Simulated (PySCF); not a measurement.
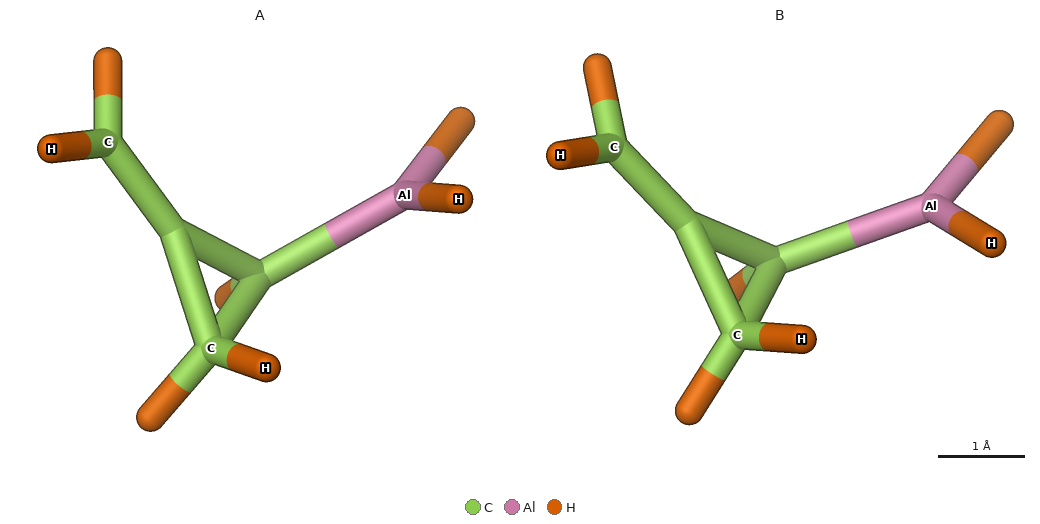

Two geometries of C₄H₇Al, drawn at one scale. One is the start of a relaxation, the other its converged end. A stick model, seen at a tilt.

Theory: PBE0-D3(BJ)/def2-SVP geometry optimisation, gas phase in PySCF 2.14.0, density-fitted response routines. 

### Which one is relaxed?

Structure A is the relaxed one. The start comes from GFN2-xTB. Its atoms were then displaced at random by about 0.01 Å. The energy falls by 29.3 kJ/mol in 10 geometry steps. An H atom moves most after the best rigid fit: 0.56 Å. By element the largest moves are H 0.56 Å, C 0.19 Å, Al 0.16 Å. Near-neighbour distances that change, for instance: Al–H 1.533 → 1.591 Å, C–C 1.278 → 1.327 Å, C–H 1.051 → 1.096 Å, C–C 1.576 → 1.543 Å. Among the angles between lasting bonds that change: C–C–Al 108.8° → 118.8°, Al–C–H 129.0° → 121.4°, C–C–Al 116.5° → 109.4°.

Cost: the PBE0-D3(BJ)/def2-SVP geometry optimisation behind this (12 atoms in its input) took 60 s (wall time) on one thread of Intel Xeon Platinum 8259CL, with a peak memory of 0.46 GiB. The host was shared with other jobs.
